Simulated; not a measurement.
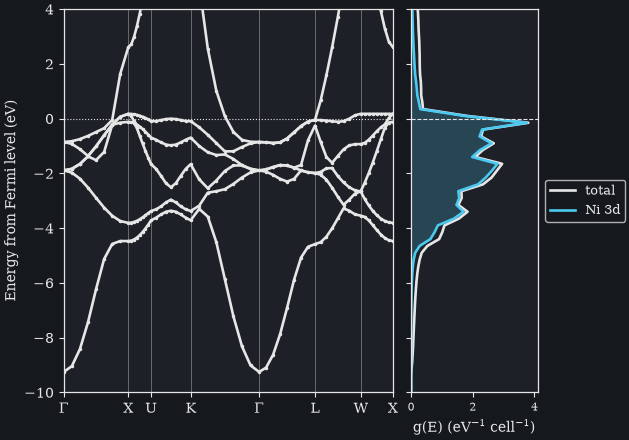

Band structure and density of states. Energies are counted from the Fermi level. The path runs straight from each named point to the next. The partial curves are projected on Löwdin-orthogonalised atomic shells.

Question: Which Bravais lattice do the labels of the path belong to?

Answer: A face-centred cubic lattice: the path Γ–X–U–K–Γ–L–W–X runs through the special points of its Brillouin zone.

System: Ni, space group Fm-3m (No. 225), 1 atom in the cell, a structure borrowed from another compound.

Space group Fm-3m (No. 225). a = 3.523 Å, b = 3.523 Å, c = 3.523 Å, α = 90.00°, β = 90.00°, γ = 90.00°
```tsv
atom	site	symmetry	x	y	z
Ni	4a	m-3m	0.0000	0.0000	0.0000
```

Level of theory: DFT with r2SCAN, PAW plane waves, no spin polarisation, 16×16×16 k mesh, 500 eV cutoff, Fermi-Dirac smearing of 0.1 eV.

Question: Is there a gap at the Fermi level?

Answer: A metal: 3 bands cross the Fermi level along this path.

The run has no spin polarisation, so a magnetic state may lie lower. The structure was built from a prototype or by substitution, so it need not be a known phase. The cell is at −10 GPa in this functional.

Run time: the run behind this took 6.8 s on one thread (processor not recorded). The program was a development build.
